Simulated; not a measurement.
# Layer-resolved density of states of Rb/W(110)

The density of states of Rb/W(110), projected onto the atoms of each layer (PBE, 6 × 6 k-points in the plane). Symbols along the top name the layers, the dashed line is the Fermi level. The brightest or darkest 1 % of values share one colour.

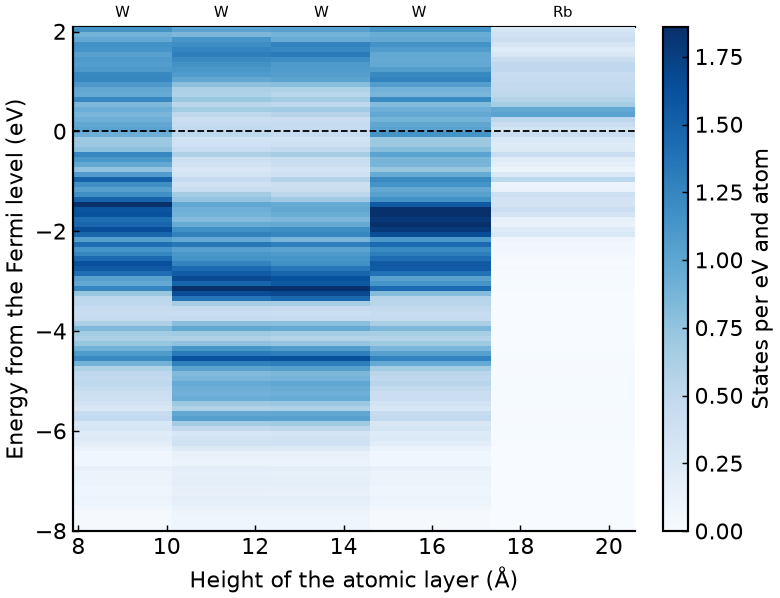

Within 1 eV of the Fermi level the W layers at 9.0 and 15.7 Å have the most states, 0.98 per eV and atom, and the Rb layer at 19.0 Å (one atom a cell, where full layers have four) the fewest, 0.45. There is one Rb atom to 28.2 Å² of surface. Rb sits on the upper face alone. The lower face is bare. Only some of the empty bands were computed, so the map stops below the last of them and may lack states near its top. Spin–orbit coupling is left out.

Run time: 7.6 min on 4 threads of Arm Neoverse V1, shared host (relaxation of atoms and DOS, PBE, RbW16, 17 atoms, k-mesh 6×6×1, cutoff 420 eV).
